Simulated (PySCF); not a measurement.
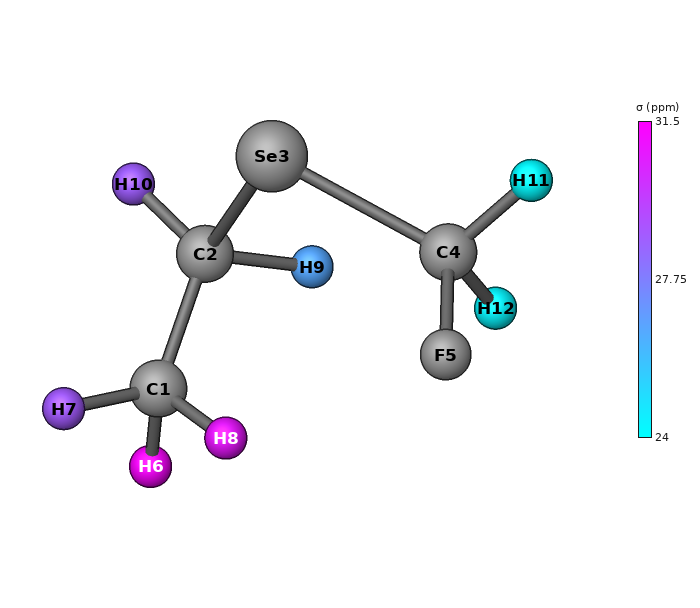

Atoms are coloured by their isotropic NMR shieldings (H only, the others grey). Geometry: a frame of a GFN2-xTB molecular-dynamics simulation, not a minimum. Method: GIAO PBE0/pcSseg-1 NMR shielding, non-relativistic, gas phase (PySCF 2.14.0).

### Which H atom is the most shielded (lowest chemical shift)?

H6 (31.35 ppm).

### Which H atom is the least shielded (highest chemical shift)?

H11 (24.17 ppm).

### How wide is the range of H shifts?

7.18 ppm.

List the isotropic NMR shieldings of the H atoms.

```tsv
atom	σ (ppm)
H6	31.35
H7	28.81
H8	30.82
H9	26.55
H10	28.71
H11	24.17
H12	24.29
```

Timing: the PBE0/pcSseg-1 NMR shielding run behind this (12 atoms in its input) took 35 s of wall time on one thread (processor not recorded).
